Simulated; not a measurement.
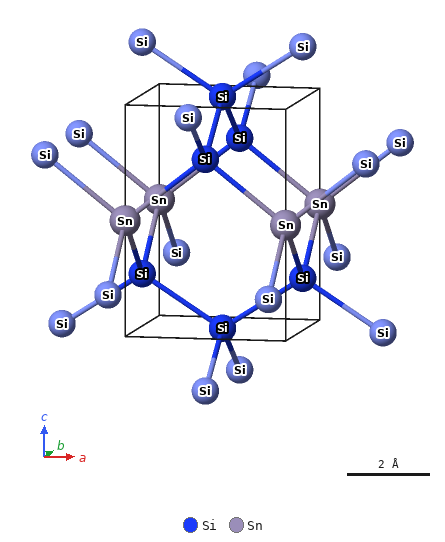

Fig. 1: The structure (ball-and-stick view of the cell of the calculation, seen slightly off an axis; neighbours outside the cell are drawn fainter). An atom can appear more than once, as a periodic image.

**Run report: SnSi3, Wannier-function calculation**

The run: Wannier-function calculation of SnSi3 (P-4m2, 4 atoms in the cell). Method and program: DFT, PBE, plane waves, PAW, no spin polarisation.

The structure was built on a prototype by a generator. The geometry comes from this level: r2SCAN. It belongs to a series of runs on one base structure; here: loose tolerance.

### The program's output
```
scf.n_extra_bands = 6 over 13 filled bands (N_el = 26.0): the run solves 19 bands
Engine: dft, aarch64-unknown-linux-gnu
Pseudopotentials: kind: paw
Pseudopotential: Si, paw, valence charge 4, recommended cutoff 420 eV (normal), Si.paw
Pseudopotential: Sn, paw, valence charge 14, recommended cutoff 420 eV (normal), Sn.paw
Functional definition: PBE
  parameter kappa = 0.804
  parameter beta = 0.06672455060314922
  exchange = pbe_x(kappa = kappa, mu = beta*pi^2/3)
  correlation = pbe_c(beta = beta)
Crystal: 4 atoms, lattice volume = 93.717 Å³
Basis set: ecut = 420 eV, 1875 PW (Γ)
Bands: 19, of which v1, the nominal top of the filled ones, is band 13 counted from 1 (12 counted from 0)
Symmetry: 8 space group operations
Space group: P-4m2 (ITA 115), of the structure as read, at distance tolerance 4.5e-5 Å
k-points: 30 of 144 (time reversal used)
Non-local potential: Si, projectors of the file, l = 0: 2, l = 1: 2, l = 2: 2
Non-local potential: Sn, projectors of the file, l = 0: 2, l = 1: 2, l = 2: 2, l = 3: 2
PAW form: soft (Blöchl's): semilocal exchange-correlation on the pseudo side does not see the compensation charge
PAW one-centre angular grid: Si, 110 points (default); XC on 64 Gauss nodes
PAW one-centre angular grid: Sn, 590 points (default); XC on 64 Gauss nodes
Initial density: superposition of atomic densities (neutral atoms: chi_scale 0, normalization atom), corrected by the library's trained network
Initial wavefunctions: pseudopotential atomic-orbital guess
Functional: x = pbe(κ = 0.804, μ = 0.2195149727645171), c = pbe(β = 0.06672455060314922)
SCF iter   1: F=—  HF=-7931.111743 eV  |F-HF|=—  |Δ(HF+E_count)|=         —  Δρ=1.61e-3  dr2=5.66e-3  ethr=1.77e-3  ⟨swp⟩=5.0  Hψ=2688  notcnv=0  defer=114
preconditioner: auto → Resta (q_TF=auto, 2.203 Å⁻¹)  ε∞=4.4  [insulator: Δε(μ)=0.231 eV  Ē_g=8.263 eV  n_scr=20 (ndim 8)  ℏωp=15.3 eV  f_vac=0.000  ε∞_Penn≈4.4]
SCF iter   2: F=—  HF=-7931.110426 eV  |F-HF|=—  |Δ(HF+E_count)|=   1.32e-3  Δρ=8.61e-4  dr2=9.06e-4  ethr=2.18e-5  ⟨swp⟩=2.0  Hψ=1180  notcnv=0  defer=118
SCF iter   3: F=—  HF=-7931.110425 eV  |F-HF|=—  |Δ(HF+E_count)|=   9.22e-7  Δρ=2.92e-4  dr2=9.96e-5  ethr=3.49e-6  ⟨swp⟩=2.0  Hψ=965  notcnv=0  defer=118
SCF iter   4: F=—  HF=-7931.110451 eV  |F-HF|=—  |Δ(HF+E_count)|=   2.56e-5  Δρ=1.14e-4  dr2=1.38e-5  ethr=3.83e-7  ⟨swp⟩=2.5  Hψ=777  notcnv=0  defer=113
SCF iter   5: F=—  HF=-7931.110463 eV  |F-HF|=—  |Δ(HF+E_count)|=   1.22e-5  Δρ=2.22e-5  dr2=7.78e-7  ethr=5.32e-8  ⟨swp⟩=2.2  Hψ=810  notcnv=0  defer=118
SCF iter   6: F=-7931.110464 eV  HF=-7931.110464 eV  |F-HF|=4.16e-8  |Δ(HF+E_count)|=   7.00e-7  Δρ=4.76e-6  dr2=3.67e-8  ethr=3.85e-10  ⟨swp⟩=9.7  Hψ=3235  notcnv=0
SCF 1 converged in 6 iterations: F = -7931.110464 eV  dr2 = 3.67e-8
  greatest PAW one-centre occupation: 0.990 electrons in one spin orbital (limit 2), on the Sn atom at site 3 (counted from 0), in its partial waves of l = 2
NSCF: frozen V_eff on 93 k-points
NSCF: frozen V_eff on 21 k-points
the Wannier pass solved 21 of the 64 points of its mesh, and has the states at the others by symmetry: states obtained by the crystal's operations at points that were solved too leave a residual of 1.79e-13 eV (read by the count's bands and the next), within 8.33e-6 eV
SCF converged after 6 iterations
Free energy (F): -7931.110464 eV
Harris-Foulkes:  -7931.110464 eV  (|F-HF|=4.16e-8)
Internal energy: -7931.110464 eV  (E = F + TS)
E sigma→0 (E₀):  -7931.110464 eV
Fermi energy:    7.046625 eV
--- Per-component energies (eV) ---
  E_band       = -111.129219
  E_kinetic    = 307.477788
  E_local      = -1403.820993  (includes V_loc(G=0)·N_el)
  E_nonlocal   = 45.729369
  E_hartree    = 770.676119
  E_xc         = -546.764965
  E_vxc        = -234.796951  (∫ρ·V_xc dr)
  E_paw        = -5677.232588  (= ΣΔE_a)
  E_vpaw       = -367.072717  (= ΣTr[D̂ρ^β])
  E_aug_tail   = 0.000018  (compensation charges beyond the density's cutoff)
  E_ewald      = -1427.175213
  E_smearing   = -0.000000  (= −TS)
  E_closure    = -0.000000  (closes the sum)
  Σ components = -7931.110464   (vs F -7931.110464, Δ=0.00e0)
--- Band table (eV; the first three rows and the last of 30) ---
  k-point 0: bands = ["-14.2523", "-14.2175", "-14.2175", "-14.1786", "-14.1748", "-4.6724", "-0.8623", "-0.8343", "4.0039", "4.0039", "6.7294", "7.0466", "7.0466", "7.5452", "7.5784", "8.8542", "9.3364", "9.3364", "9.5687"]
  k-point 1: bands = ["-14.2523", "-14.2176", "-14.2176", "-14.1783", "-14.1748", "-4.4308", "-2.4448", "1.0651", "4.2015", "4.2015", "5.2804", "6.2988", "6.2988", "7.4504", "8.0080", "9.2735", "10.1935", "10.4228", "10.4228"]
  k-point 2: bands = ["-14.2523", "-14.2176", "-14.2176", "-14.1780", "-14.1748", "-3.8773", "-3.4598", "3.0838", "3.2367", "4.5204", "4.5204", "5.6264", "5.6264", "7.6063", "8.0087", "9.7582", "10.3109", "12.2244", "12.2244"]
  k-point 29: bands = ["-14.2319", "-14.2319", "-14.1974", "-14.1920", "-14.1619", "-1.0644", "-0.7440", "-0.7440", "-0.3059", "3.2541", "3.2673", "3.2673", "3.3467", "10.9830", "10.9830", "11.0707", "11.1345", "11.3303", "11.3339"]
Wannier search: line search 1 of at most 1000: gauge-dependent spread (as the search counts it) 4.8807927 Å², largest recent change 3.7e-1 Å² and fall left 8.1e-3 Å² against conv_tol 1.0e-3 Å², 0 stops escaped
```

### File rho_z.tsv
```
# z_ang	rho[e/angstrom^3]
# format = dft-planar-average/11
# lattice	4.037638911	0.000000000	0.000000000
# lattice	0.000000000	4.037638911	0.000000000
# lattice	0.000000000	0.000000000	5.748620530
# sites	4
# site	14	2.018819456	0.000000000	4.452887571
# site	14	2.018819456	2.018819456	0.000000000
# site	14	0.000000000	2.018819456	1.295732958
# site	50	0.000000000	0.000000000	2.874310265
0.000000	1.738508e-1
0.143716	1.770863e-1
0.287431	1.855920e-1
0.431147	1.958920e-1
0.574862	2.029731e-1
0.718578	2.027295e-1
0.862293	1.949124e-1
1.006009	1.831931e-1
1.149724	1.723337e-1
1.293440	1.658602e-1
1.437155	1.654032e-1
1.580871	1.708003e-1
1.724586	1.807251e-1
1.868302	1.943750e-1
2.012017	2.151255e-1
2.155733	2.545250e-1
2.299448	3.311997e-1
2.443164	4.586576e-1
2.586879	6.232881e-1
2.730595	7.711894e-1
2.874310	8.316607e-1
3.018026	7.711894e-1
3.161741	6.232881e-1
3.305457	4.586576e-1
3.449172	3.311997e-1
3.592888	2.545250e-1
3.736603	2.151255e-1
3.880319	1.943750e-1
4.024034	1.807251e-1
4.167750	1.708003e-1
4.311465	1.654032e-1
4.455181	1.658602e-1
4.598896	1.723337e-1
4.742612	1.831931e-1
4.886327	1.949124e-1
5.030043	2.027295e-1
5.173758	2.029731e-1
5.317474	1.958920e-1
5.461190	1.855920e-1
5.604905	1.770863e-1
```

### File v_z.tsv
```
# z_ang	v_es[eV]	v_tot[eV]
# format = dft-planar-average/11
# xc	pbe
# density_cutoff_ev	1680
# datasets	Si=:simpson_from_first_knot:soft	Sn=:simpson_from_first_knot:soft
# lattice	4.037638911	0.000000000	0.000000000
# lattice	0.000000000	4.037638911	0.000000000
# lattice	0.000000000	0.000000000	5.748620530
# sites	4
# site	14	2.018819456	0.000000000	4.452887571
# site	14	2.018819456	2.018819456	0.000000000
# site	14	0.000000000	2.018819456	1.295732958
# site	50	0.000000000	0.000000000	2.874310265
0.000000	1.333108e0	-8.063766e0
0.143716	1.518551e0	-7.853314e0
0.287431	2.011920e0	-7.268988e0
0.431147	2.663871e0	-6.474755e0
0.574862	3.137514e0	-5.845623e0
0.718578	3.154919e0	-5.812369e0
0.862293	2.714692e0	-6.371609e0
1.006009	2.094940e0	-7.097952e0
1.149724	1.639353e0	-7.600038e0
1.293440	1.509015e0	-7.713305e0
1.437155	1.778946e0	-7.371997e0
1.580871	2.401601e0	-6.622416e0
1.724586	3.225283e0	-5.641686e0
1.868302	3.935365e0	-4.823191e0
2.012017	4.291218e0	-4.531746e0
2.155733	4.370684e0	-4.684660e0
2.299448	4.557080e0	-4.871128e0
2.443164	5.116714e0	-4.784165e0
2.586879	5.902613e0	-4.462139e0
2.730595	6.592045e0	-4.112488e0
2.874310	6.863898e0	-3.964726e0
3.018026	6.592045e0	-4.112488e0
3.161741	5.902613e0	-4.462139e0
3.305457	5.116714e0	-4.784165e0
3.449172	4.557080e0	-4.871128e0
3.592888	4.370684e0	-4.684660e0
3.736603	4.291218e0	-4.531746e0
3.880319	3.935365e0	-4.823191e0
4.024034	3.225283e0	-5.641686e0
4.167750	2.401601e0	-6.622416e0
4.311465	1.778946e0	-7.371997e0
4.455181	1.509015e0	-7.713305e0
4.598896	1.639353e0	-7.600038e0
4.742612	2.094940e0	-7.097952e0
4.886327	2.714692e0	-6.371609e0
5.030043	3.154919e0	-5.812369e0
5.173758	3.137514e0	-5.845623e0
5.317474	2.663871e0	-6.474755e0
5.461190	2.011920e0	-7.268988e0
5.604905	1.518551e0	-7.853314e0
```

### File wannier.spreads.toml
```
omega_i_ang2 = 15.046730620388956
omega_d_ang2 = 0.11183482720156677
omega_od_ang2 = 1.0680796906660786
omega_total_ang2 = 16.2266451382566
least_projectability = 0.6075156034895938
b_vectors_match_mmn = true
n_iter = 17
converged = true
rejected_fitted_steps = 0

[[wannier]]
r = [0.000000011222473978126718, -0.9189385798236627, 2.1273855152396797]
spread = 4.056661245935259

[[wannier]]
r = [-0.9189385789340462, -0.00000000834951610490905, 3.6212350128604682]
spread = 4.056661272740845

[[wannier]]
r = [0.9189385784251204, 0.000000013695163674005936, 3.621235012098171]
spread = 4.056661309519097

[[wannier]]
r = [-0.000000009265975914623699, 0.9189385824175005, 2.127385519438184]
spread = 4.056661310061237

[[curvature_check]]
after_line_search = 7
omega_tilde_before_ang2 = 4.866667644478397
krylov_steps = 30
lowest_ritz_value_ang2 = -5.726207708131174
residual_ang2 = 6.908936327831514e-17
settled = true
first_negative_step = 3
curvature_along_ang2 = -4.525097976206676
angle_rad = 1.0664753825590376
omega_tilde_after_ang2 = 2.77999039794819
outcome = "escaped"

[[curvature_check]]
after_line_search = 17
omega_tilde_before_ang2 = 1.1799145178676453
krylov_steps = 23
lowest_ritz_value_ang2 = 4.375280006945659
residual_ang2 = 2.584832977468791e-8
settled = true
outcome = "no-negative-curvature"
```

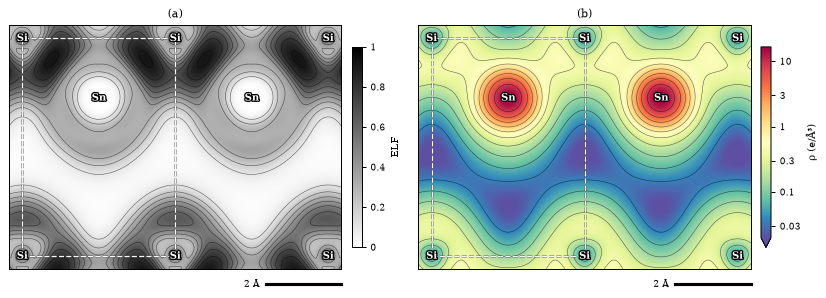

Fig. 2: (a) ELF; (b) valence pseudo-density on the (010) plane of the conventional cell. Si–Sn (2.56 Å): ρ is about 0.47 e/Å³ halfway; the ELF is about 0.75 at the midpoint. Away from the nuclei the density in this plane falls to 0.02 e/Å³ at its lowest. Core electrons are frozen (PAW), so the fields are smoothed inside the atomic spheres.

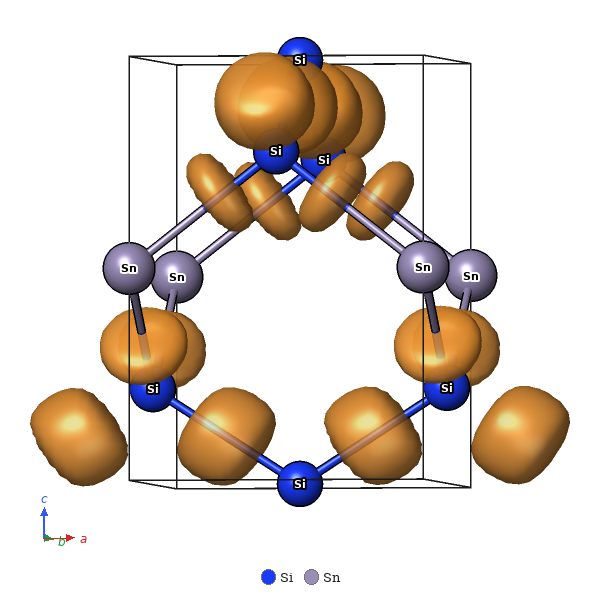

Fig. 3: Isosurface of the ELF at 0.8 (orange), seen at an oblique angle. Only the valence region is drawn (cores and ρ < 0.01 e/Å³ removed). Sticks mark near contacts. The outline is the cell set on symmetry axes. The ELF exceeds this value in four regions between bonded Si–Si atoms (shared pairs) and four lobes of the valence shell of Si pointing towards Sn, counted in one cell of 4 atoms. Along the contacts the grid gives the following. Si–Sn (2.56 Å): the ELF is about 0.75 at the midpoint.

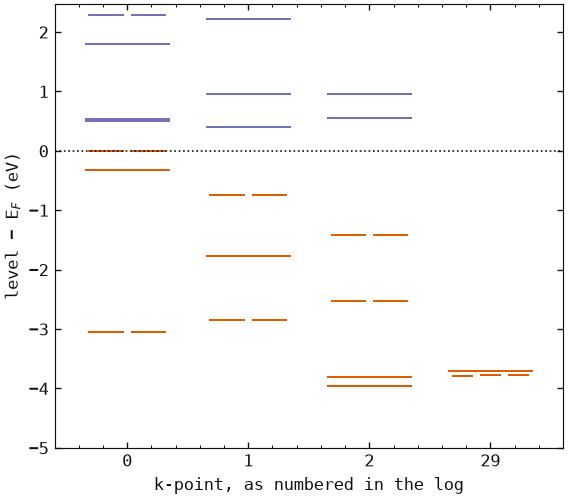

Fig. 4: Kohn–Sham levels near the Fermi level (dotted) at the few k-points that the log prints; levels within 0.02 eV of each other stand side by side. Among these points the highest filled and lowest empty levels are 0.40 eV apart; the gap on the full mesh, 0.23 eV, has an edge at a point that isn't printed.

The run was set up as follows.

### Input
```yaml
crystal:
  lattice:
    - [4.037638911, 0.0, 0.0]
    - [0.0, 4.037638911, 0.0]
    - [0.0, 0.0, 5.7486205295]
  atoms:
    - { symbol: Si, position: [0.5, 0.0, 0.7746010627] }
    - { symbol: Si, position: [0.5, 0.5, 0.0] }
    - { symbol: Si, position: [0.0, 0.5, 0.2253989373] }
    - { symbol: Sn, position: [0.0, 0.0, 0.5] }
kpoints:
  mp_grid: { grid: [6, 6, 4] }
  band_path:
    path:
      - [[0.0, 0.0, 0.0], [0.0, 0.5, 0.0], [0.5, 0.5, 2.172984172634e-33], [0.0, 0.0, 0.0], [-3.246485312843e-50, 0.0, 0.5], [-3.246485312843e-50, 0.5, 0.5], [0.5, 0.5, 0.5], [-3.246485312843e-50, 0.0, 0.5]]
      - [[0.0, 0.5, 0.0], [-3.246485312843e-50, 0.5, 0.5]]
      - [[0.5, 0.5, 2.172984172634e-33], [0.5, 0.5, 0.5]]
    npoints: 10
hamiltonian:
  xc: pbe
scf:
  occupations: { method: fixed }
  n_extra_bands: 6
output:
  forces: false
  stress: false
  eigenvalues: true
  wannier:
    kmesh: [4, 4, 4]
    projections: [{ species: Sn, l: s, shell: 5 }, { species: Sn, l: p, shell: 5 }]
    minimise: true
    write_hr: true
    conv_tol: 0.001
    max_iter: 1000
  write_density: true
  write_potential: true
  elf: true
  volumetric_format: npy
```

### File wannier.win
```
! dft wannier90 interface
! projections by site (counted from 0) and shell: 3 5S, 3 5P
! states of the run's bands (counted from 1): combinations of 6-13
! their least projectability: 0.6075
num_bands = 4
num_wann  = 4
num_iter  = 2000
conv_tol = 1e-3
conv_window = 5
guiding_centres = true
write_hr = true

begin unit_cell_cart
Ang
              4.037638911                      0.0                      0.0
                      0.0              4.037638911                      0.0
                      0.0                      0.0             5.7486205295
end unit_cell_cart

begin atoms_frac
Si                       0.5                      0.0             0.7746010627
Si                       0.5                      0.5                      0.0
Si                       0.0                      0.5             0.2253989373
Sn                       0.0                      0.0                      0.5
end atoms_frac

mp_grid = 4 4 4
```

Launched with:
```bash
dft run input.yaml --threads 4 --pin off --max-ram 3686MiB --backend cpu --events-out ev --progress --plain --runs-dir out
```

### Summary

```tsv
quantity	value
outcome	converged
space group (tolerance 0.01 Å)	P-4m2 (115)
electrons treated	26
free energy	−7931.1105 eV
total spread of the Wannier functions	16.227 Å²
Fermi energy	7.047 eV
gap on the k-point mesh	0.23 eV
hardware	4 threads of Arm Neoverse V2, 24 GiB of memory available, shared host
wall time	3.4 s (CPU time 13 s)
peak memory	0.37 GiB
```

### Remarks

Settings chosen away from the usual ones: loose tolerance.
